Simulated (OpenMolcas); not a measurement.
**Run report: GaH$_{2}$ClO, single-point calculation (part 1 of 3)**

GaH$_{2}$ClO, computed with CASSCF/ANO-RCC-VDZ, DKH2 (OpenMolcas 26.06).

The geometry comes from this level: PBE0-D4/def2-TZVP.

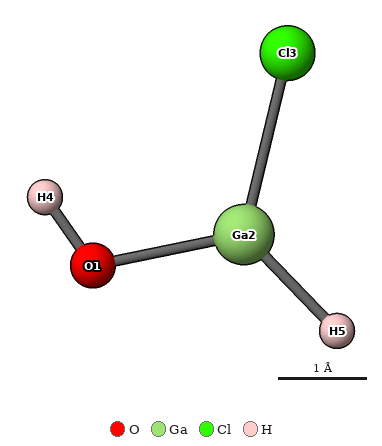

Figure 1. The structure as given in the input (ball-and-stick view, seen on its broad side; atoms are numbered from 1 in the order of the input). Sticks mark near contacts. Bond lengths as drawn: Cl–Ga 2.14 Å, Ga–H 1.54 Å, Ga–O 1.77 Å and H–O 0.96 Å.

The input:
```
* ClGaH2O CASSCF
>>> EXPORT MOLCAS_PRINT=2

&GATEWAY
  COORD = geom.xyz
  BASIS = ANO-RCC-MB
  GROUP = NoSym

&SEWARD

&RASSCF
  FILEORB = $CurrDir/step1.LocOrb
  ALTER = 3
  1 16 27
  1 21 28
  1 23 29
  SPIN = 1
  NACTEL = 6 0 0
  INACTIVE = 26
  RAS2 = 6
  ORBLISTING = Nothing
>>> COPY $Project.RunFile RUNFIL1
>>> COPY $Project.RasOrb INPORB

&GATEWAY
  COORD = geom.xyz
  BASIS = ANO-RCC-VDZ
  GROUP = NoSym

&SEWARD
>>> COPY $Project.RunFile RUNFIL2

&EXPBAS

&RASSCF
  FILEORB = $Project.ExpOrb
  SPIN = 1
  NACTEL = 6 0 0
  INACTIVE = 26
  RAS2 = 6
  ORBLISTING = Nothing
```

File geom.xyz:
```
5

O     -1.152400     0.516000    -0.496900
Ga     0.470000     0.208100     0.146200
Cl     0.927500    -1.856600     0.504600
H     -1.672300    -0.281800    -0.622300
H      1.477200     1.340600     0.426900
```

Machine: 1 thread of Intel Xeon @ 2.50GHz (Skylake/Cascade Lake), 176 GiB of memory available, shared host.

Run as:
```bash
export MOLCAS_MEM=1860
pymolcas step2.input > step2.log
```

What the program printed:
```
--- Start Module: gateway ---

                                              &GATEWAY

                       available to each process: 1.9 GB of memory, 1 thread

++    Symmetry information:
      ---------------------

                    Character Table for C1

                             E
                    a        1  x, y, xy, Rz, z, xz, Ry, yz, Rx, I
--

++    Basis set information:
      ----------------------

      Basis set label: O.ANO-RCC...2S1P.

      Electronic valence basis set:
      ------------------
      Associated Effective Charge   8.000000 au
      Associated Actual Charge      8.000000 au
      Nuclear Model: Point charge

      Shell  nPrim  nBasis  Cartesian Spherical Contaminant
         s      14       2        X
         p       9       1        X

      Basis set label: GA.ANO-RCC...4S3P1D.

      Electronic valence basis set:
      ------------------
      Associated Effective Charge  31.000000 au
      Associated Actual Charge     31.000000 au
      Nuclear Model: Point charge

      Shell  nPrim  nBasis  Cartesian Spherical Contaminant
         s      20       4        X
         p      17       3        X
         d      11       1                 X

      Basis set label: CL.ANO-RCC...3S2P.

      Electronic valence basis set:
      ------------------
      Associated Effective Charge  17.000000 au
      Associated Actual Charge     17.000000 au
      Nuclear Model: Point charge

      Shell  nPrim  nBasis  Cartesian Spherical Contaminant
         s      17       3        X
         p      12       2        X

      Basis set label: H.ANO-RCC...1S.

      Electronic valence basis set:
      ------------------
      Associated Effective Charge   1.000000 au
      Associated Actual Charge      1.000000 au
      Nuclear Model: Point charge

      Shell  nPrim  nBasis  Cartesian Spherical Contaminant
         s       8       1        X
--

++    Molecular structure info:
      -------------------------

                    ************************************************
                    **** Cartesian Coordinates / bohr, angstrom ****
                    ************************************************

     Center  Label                x              y              z                     x              y              z
        1      O1              -2.177720       0.975099      -0.939005             -1.152400       0.516000      -0.496900
        2      GA2              0.888171       0.393252       0.276278              0.470000       0.208100       0.146200
        3      CL3              1.752721      -3.508466       0.953556              0.927500      -1.856600       0.504600
        4      H4              -3.160189      -0.532525      -1.175977             -1.672300      -0.281800      -0.622300
        5      H5               2.791503       2.533367       0.806724              1.477200       1.340600       0.426900

                    ***************************************
                    *    InterNuclear Distances / bohr    *
                    ***************************************

               1 O1            2 GA2           3 CL3           4 H4            5 H5
    1 O1       0.000000
    2 GA2      3.348903        0.000000
    3 CL3      6.255598        4.053338        0.000000
    4 H4       1.815029        4.399469        6.125995        0.000000
    5 H5       5.492627        2.912754        6.132240        6.982366        0.000000

                    *******************************************
                    *    InterNuclear Distances / angstrom    *
                    *******************************************

               1 O1            2 GA2           3 CL3           4 H4            5 H5
    1 O1       0.000000
    2 GA2      1.772163        0.000000
    3 CL3      3.310320        2.144934        0.000000
    4 H4       0.960472        2.328099        3.241737        0.000000
    5 H5       2.906573        1.541363        3.245042        3.694909        0.000000
--

            Nuclear Potential Energy            255.05472803 au

--- Stop Module: gateway /rc=_RC_ALL_IS_WELL_ ---

--- Start Module: seward ---

                                              &SEWARD

                       available to each process: 1.9 GB of memory, 1 thread

               SEWARD will generate:
                  Multipole Moment integrals up to order  2
                  Kinetic Energy integrals
                  Nuclear Attraction integrals (point charge)
                  One-Electron Hamiltonian integrals
                  Velocity integrals
                  Relativistic Douglas-Kroll-Hess integrals:
                    - Parametrization         : EXP
                    - DKH order of Hamiltonian: 2
                    - DKH order of Properties : 0
                         - multipole moment operators
                         - electric potential operators
                         - contact operators
                  Orbital angular momentum around (  0.7162  -0.6396   0.3035 )
                  Velocity quadrupole around (  0.7162  -0.6396   0.3035 )
                  Atomic mean-field integrals
                  Two-Electron Repulsion integrals

                   Integrals are discarded if absolute value <: 1.00E-14
                   Integral cutoff threshold is set to       <: 1.00E-16

            Nuclear Potential Energy            255.05472803 au

      Basis set specifications :
      Symmetry species         a
      Basis functions           34

--- Stop Module: seward /rc=_RC_ALL_IS_WELL_ ---
--- Module seward spent 4 seconds ---

--- Start Module: rasscf ---

                                              &RASSCF

                       available to each process: 1.9 GB of memory, 1 thread

      Header of the ONEINT file:
      --------------------------

      OrdInt status: non-squared

      Cartesian coordinates in angstrom:
      -----------------------------------------------------
      No.  Label        X            Y            Z
      -----------------------------------------------------
       1   O1        -1.15240000   0.51600000  -0.49690000
       2   GA2        0.47000000   0.20810000   0.14620000
       3   CL3        0.92750000  -1.85660000   0.50460000
       4   H4        -1.67230000  -0.28180000  -0.62230000
       5   H5         1.47720000   1.34060000   0.42690000
      -----------------------------------------------------
      Nuclear repulsion energy =  255.05472803

++    Wave function specifications:
      -----------------------------

      Number of closed shell electrons          52
      Number of electrons in active shells       6
      Max number of holes in RAS1 space          0
      Max nr of electrons in RAS3 space          0
      Number of inactive orbitals               26
      Number of active orbitals                  6
      Number of secondary orbitals               2
      Spin quantum number                      0.0
      State symmetry                             1
--

++    Orbital specifications:
      -----------------------

      Symmetry species                           1
                                                 a
      Frozen orbitals                            0
      Inactive orbitals                         26
      Active orbitals                            6
      RAS1 orbitals                              0
      RAS2 orbitals                              6
      RAS3 orbitals                              0
      Secondary orbitals                         2
      Deleted orbitals                           0
      Number of basis functions                 34
--

++    CI expansion specifications:
      ----------------------------

      Number of CSFs                           175
      Number of spin combinations              210
      Number of determinants                   400
      Number of root(s) required                 1
      Root chosen for geometry opt.              1
      CI root used                               1

      highest root included in the CI            1
      max. size of the explicit Hamiltonian    175
--

++    Optimization specifications:
      ----------------------------

      RASSCF algorithm: Conventional
      Maximum number of macro iterations       200
      Maximum number of SX iterations          100
      Threshold for RASSCF energy            1.000E-08
      Threshold for max MO rotation          1.000E-01
      Threshold for max BLB element          1.000E-04
      Level shift parameter                  5.000E-01
      Make Quasi-Newton update
--

      The MO-coefficients are taken from the file:
      step1.LocOrb
      Title:Localised orbitals

      Total molecular charge    0.00

      Molecular orbitals exchanged:
        In symmetry  1 :  16  27
        In symmetry  1 :  21  28
        In symmetry  1 :  23  29

      ************************************************************************************************************************
      *                                            Wave function control section                                             *
      ************************************************************************************************************************

                                         RASSCF iterations: Energy and convergence statistics
                                         ----------------------------------------------------

          iter iter root      energy       change     param      element    value   shift minimum  type update hh:mm:ss
 Nr of preliminary CI iterations:   1
 ###############################################################################
 ###    WARNING: Large orbital rotation.                                     ###
 ###############################################################################
      Molecular orbital  24 of symmetry 1 MO space 1  weight is    0.331290
 ###############################################################################
 ###    WARNING: Large orbital rotation.                                     ###
 ###############################################################################
      Molecular orbital  28 of symmetry 1 MO space 2  weight is    0.465921
 ###############################################################################
 ###    WARNING: Large orbital rotation.                                     ###
 ###############################################################################
      Molecular orbital  31 of symmetry 1 MO space 2  weight is    0.073009
 ###############################################################################
 ###    WARNING: Large orbital rotation.                                     ###
 ###############################################################################
      Molecular orbital  34 of symmetry 1 MO space 3  weight is    0.089118
      Total energies have been shifted. Add                -2000.00 au
        1   1   23    1  -479.10998625    0.00E+00   9.48E-01*  29  34 1 -5.64E-03*  0.00   0.00    SX    NO    0:00:00
        2   1   17    1  -479.13310535   -2.31E-02* -6.38E-01*  24  31 1 -1.50E-02*  0.00   0.00    SX    NO    0:00:00
        3   1   17    1  -479.14402870   -1.09E-02*  6.81E-02   28  33 1 -4.43E-03*  0.00   0.00    SX    NO    0:00:00
        4   1   16    1  -479.14445355   -4.25E-04* -2.97E-01*  28  34 1 -2.46E-03*  0.00   0.00    SX    NO    0:00:00
 ###############################################################################
 ###    WARNING: Large orbital rotation.                                     ###
 ###############################################################################
      Molecular orbital  30 of symmetry 1 MO space 2  weight is    0.452089
 ###############################################################################
 ###    WARNING: Large orbital rotation.                                     ###
 ###############################################################################
      Molecular orbital  34 of symmetry 1 MO space 3  weight is    0.452199
        5   1   24    1  -479.14551130   -1.06E-03* -7.40E-01*   7  30 1  8.90E-03*  0.00   0.00    SX    NO    0:00:00
        6   1   20    1  -479.14956346   -4.05E-03* -4.03E-01*  26  30 1  5.93E-03*  0.00   0.00    SX    NO    0:00:00
        7   1   15    1  -479.15153542   -1.97E-03* -2.11E-01*  29  34 1  4.94E-03*  0.00   1.11    QN   YES    0:00:00
        8   1   13    1  -479.15292666   -1.39E-03* -1.81E-01*  27  34 1 -6.96E-03*  0.00   2.50    LS   YES    0:00:00
        9   1   12    1  -479.15408252   -1.16E-03* -1.65E-01*   7  30 1 -1.03E-02*  0.00   2.50    LS   YES    0:00:00
       10   1   27    1  -479.15487874   -7.96E-04*  5.07E-02    7  30 1 -1.90E-02*  0.00   1.99    QN   YES    0:00:00
       11   1   12    1  -479.15470479    1.74E-04* -1.23E-01*  26  30 1  8.14E-03*  0.00   0.09    SX   YES    0:00:00
       12   1   16    1  -479.15704232   -2.34E-03* -2.63E-01*  26  30 1  1.20E-02*  0.00   2.39    QN   YES    0:00:00
       13   1   12    1  -479.15992633   -2.88E-03*  1.05E-01*  26  30 1  1.26E-02*  0.00   1.34    QN   YES    0:00:00
       14   1   11    1  -479.16043984   -5.14E-04*  1.07E-02   26  30 1  6.55E-03*  0.00   1.20    QN   YES    0:00:00
       15   1   10    1  -479.16052030   -8.05E-05*  3.33E-03   26  30 1  1.40E-03*  0.00   1.20    QN   YES    0:00:00
       16   1   10    1  -479.16052663   -6.33E-06* -2.39E-03   25  30 1 -2.33E-04*  0.00   1.27    QN   YES    0:00:00
       17   1    9    1  -479.16052771   -1.09E-06*  1.79E-03   27  34 1 -8.74E-05   0.00   1.37    QN   YES    0:00:00
       18   1    8    1  -479.16052790   -1.90E-07*  3.95E-04   25  30 1  4.38E-05   0.00   1.16    QN   YES    0:00:00
       19   1    7    1  -479.16052791   -1.23E-08*  7.30E-05    7  30 1 -1.42E-05   0.00   1.26    QN   YES    0:00:00
       20   1    6    1  -479.16052792   -1.58E-09   3.30E-05   26  30 1  6.46E-06   0.00   1.24    QN   YES    0:00:00
      Convergence after 20 iterations
       21   1    6    1  -479.16052792   -2.01E-10   3.30E-05   26  30 1  2.17E-06   0.00   1.24    QN   YES    0:00:00

      ************************************************************************************************************************
                                                      Wave function printout:
                       occupation of active orbitals, and spin coupling of open shells (u,d: Spin up or down)
      ************************************************************************************************************************

      Note: transformation to natural orbitals
      has been made, which may change the order of the CSFs.

      printout of CI-coefficients larger than  0.05 for root  1
      energy=   -2479.160528
      conf/sym  111111     Coeff  Weight
             1  222000  -0.98034 0.96107
            13  220020   0.07457 0.00556
            34  202002   0.07703 0.00593
            38  ud2u0d  -0.06422 0.00412
            41  022200   0.05781 0.00334
            54  uu2d0d   0.07354 0.00541

      Natural orbitals and occupation numbers for root  1
      sym 1:   1.976199   1.967108   1.976480   0.022612   0.025821   0.031781

      ************************************************************************************************************************
      *                                                    Final results                                                     *
      ************************************************************************************************************************

++    Final optimization conditions:
      ------------------------------

      Average CI energy                           -2479.16052792
      RASSCF energy for state  1                  -2479.16052792
      Super-CI energy                                -0.00000000
      RASSCF energy change                           -0.00000000
      Max change in MO coefficients              -2.464E-05
      Max non-diagonal density matrix element     3.295E-05
      Maximum BLB matrix element                  2.171E-06
      (orbital pair  26,  30 in symmetry   1)
      Norm of electronic gradient            3.810E-06
--

      Final state energy(ies):
      ------------------------

::    RASSCF root number  1 Total energy:  -2479.16052792
      Von Neumann Entropy (Root   1) =  0.30655

      Mulliken population analysis for root number:  1
      -----------------------------------------------

++    Molecular charges:
      ------------------

      Mulliken charges per centre
      ---------------------------

                O1      GA2     CL3     H4      H5
      Total    8.7244 30.0876 17.4553  0.6632  1.0695

      N-E     -0.7244  0.9124 -0.4553  0.3368 -0.0695

      Total electronic charge=   58.000000

      Total            charge=   -0.000000
--
```

Time and hardware: the OpenMolcas run behind this (5 atoms in its input) took 16 s on one thread of Intel Xeon Platinum 8259CL (Skylake/Cascade Lake). The machine was shared with other jobs, which can slow a run.
